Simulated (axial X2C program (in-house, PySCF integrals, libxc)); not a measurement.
## Run report: BhCl, relativistic diatomic calculation

- system: BhCl, single determinant with M_S = 2 and |Λ| = 0.
- method: HF, spin-free X2C-1e, Bh dyall-cv3z, Cl dyall-av3z (cores contracted) (axial X2C program (in-house, PySCF integrals, libxc))

## Input
```
{"zs": [107, 17], "q": 0, "bas": ["dyall-cv3z", "dyall-av3z"], "levels": ["PBE0", "HF", "LDA"], "cc": true, "r0": 2.4, "thr": -1.0, "nmax": 90, "npts": 10, "nst": 2, "ntry": 6}
```

The line is the task of a batch: nuclear charges, charge, bases, the levels to run, a first guess of the distance and further settings. This report covers HF without spin-orbit coupling. The log is that of the reference distance 2.275 Å.

The run was one of a batch that the task file lists, launched with:
```bash
python <driver script> task.json out
```

## Log
```
spin-free X2C-1e  HF
basis functions 283  fitting functions 1249  grid points 5079
iter        total energy     max residual
   1     -42013.284580142     1.93e+00
   2     -42013.342099570     1.58e-02
   3     -42013.344767351     6.30e-02
   4     -42013.345415929     1.78e-02
   5     -42013.345678405     9.30e-03
   6     -42013.346002791     2.88e-02
   7     -42013.346198457     1.95e-02
   8     -42013.346295306     3.38e-03
   9     -42013.346318530     3.04e-03
  10     -42013.346321880     1.73e-03
  11     -42013.346322639     1.72e-04
  12     -42013.346322831     2.05e-04
  13     -42013.346322859     8.94e-05
  14     -42013.346322864     5.08e-06
  15     -42013.346322865     1.56e-05
  16     -42013.346322865     1.02e-05
  17     -42013.346322865     1.91e-06
converged
one-electron -57536.94678082  Coulomb 15768.89838899  exact exchange -668.40709440  xc functional 0.00000000  nuclear repulsion 423.10916337
correlated 14  virtual 340  natural virtual 90  E(MP2) -0.337289873  MP2 remainder -0.024452988
iter   CCSD correlation   residual
   1     -0.326492995   1.26e-01
   2     -0.334851537   5.61e-02
   3     -0.337602043   2.88e-02
   4     -0.337830213   1.28e-02
   5     -0.337983640   5.71e-03
   6     -0.338032484   2.82e-03
   7     -0.338046313   1.52e-03
   8     -0.338063439   8.75e-04
   9     -0.338056132   4.43e-04
  10     -0.338061001   2.04e-04
  11     -0.338060210   8.00e-05
  12     -0.338061316   3.66e-05
  13     -0.338061332   1.54e-05
(T) -0.014912453575439999  T1 0.0373  D1 0.1104  max T2 0.050
```

## The points of the curve

```tsv
R (Å)	E (hartree)	dipole (D; origin at the first atom, positive when the second is positive)	highest filled (eV)	lowest empty (eV)
2.139	−42013.331482	−1.66	−7.18	0.21
2.207	−42013.341108	−1.89	−7.25	0.13
2.275	−42013.346323	−2.14	−7.35	0.06
2.355	−42013.348290	−2.45	−7.48	−0.04
2.434	−42013.347081	−2.80	−7.63	−0.14
```

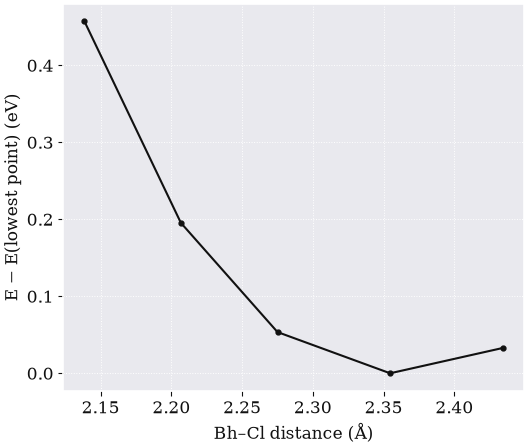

Energy at 5 bond lengths, for one set of occupations held fixed; the line joins the points. The lowest point is at 2.35 Å; the points are too few or too rough near it for spectroscopic constants. The lowest point lies 1.45 eV below Bh + Cl.

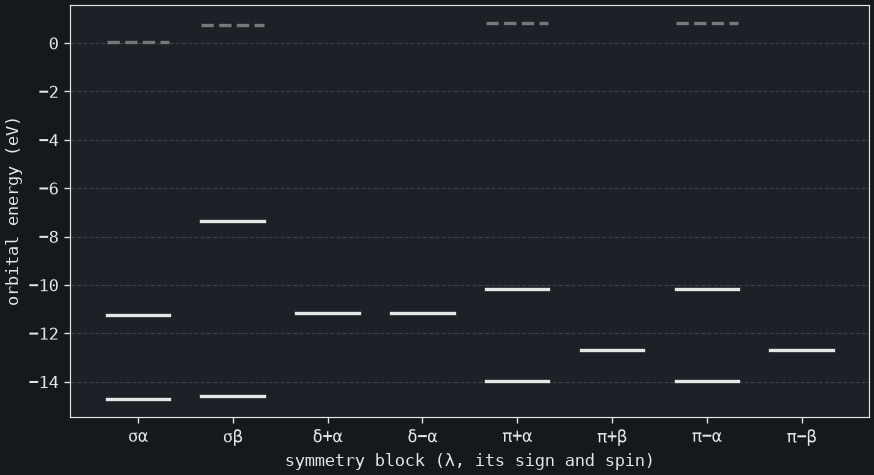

Orbital energies near the frontier at 2.27 Å, filled (solid) and empty (dashed); a label such as π−α means λ = −1 and α spin. The highest filled orbital (σβ; 63 % Bh s, 13 % Bh p) lies at −7.35 eV, the lowest empty one (σα; 49 % Bh p, 30 % Bh d) at 0.06 eV.

## Key numbers

- outcome: converged
- largest ⟨S²⟩ along the curve: 6.30
- hardware: 1 thread of Arm Neoverse V1, 24 GiB of memory available, shared host
- wall time: 14 s
- peak memory: 1 GiB

## Notes

Hartree–Fock lacks correlation, so it usually binds too weakly. Limits: 5 of the 10 points asked for were kept.
